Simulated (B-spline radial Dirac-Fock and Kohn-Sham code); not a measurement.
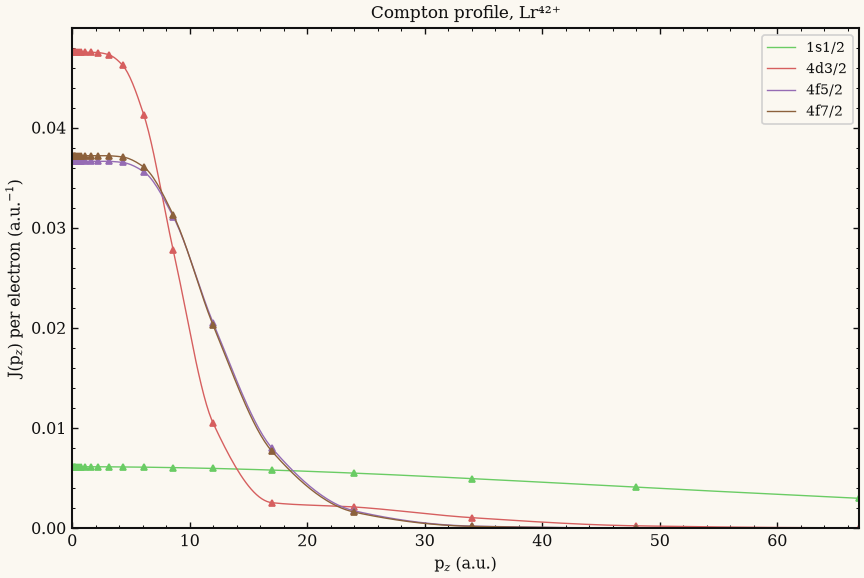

Compton profiles of the subshells 1s1/2, 4d3/2, 4f5/2 and 4f7/2, per electron. System: the ion Lr⁴²⁺ in the configuration [Kr] 4d10 4f14 5s1. Method: the impulse approximation on Dirac–Fock orbitals (average of configuration) (computed with a B-spline radial code).

**Which of them has the largest mean momentum?**

1s1/2, ⟨p⟩ = 142 a.u.

**Which of the subshells shown has the highest J(0), and what does that say?**

4d3/2, J(0) = 0.0475 a.u.⁻¹. J(0) is half the mean of 1/p, so of those shown it has the most weight at low momentum.
